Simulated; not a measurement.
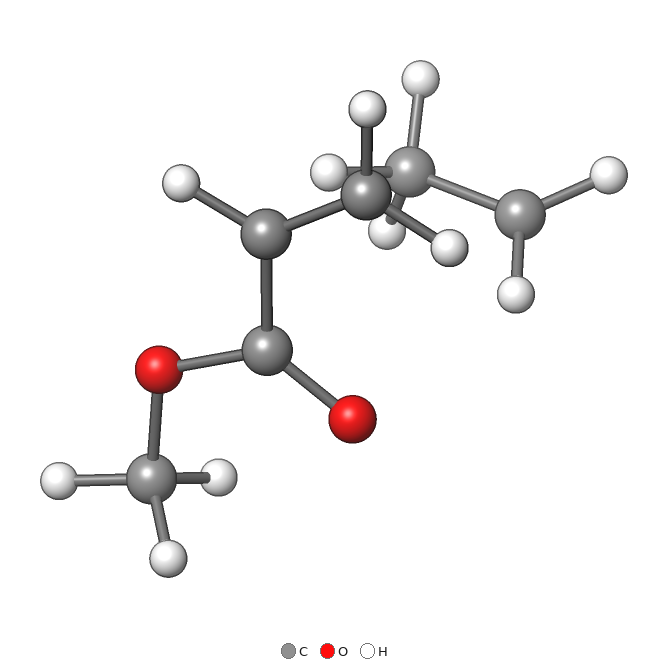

Charge 0, doublet. The geometry was computed by an optimisation with PBE0-D4/def2-TZVP. No frequency run is at hand to confirm it as a minimum. Method: UKS BLYP-D4/def2-TZVPP.

What does the calculation give?

The species is C6H11O2.
- ⟨S²⟩ of the determinant: 0.753
- dispersion correction: −76.3 kJ/mol

Time and hardware: the BLYP-D4/def2-TZVPP run behind this (19 atoms in its input) took 24 s on one NVIDIA H100 GPU, with 4 threads (processor not recorded). The GPU was shared with other jobs. The program was a development build.
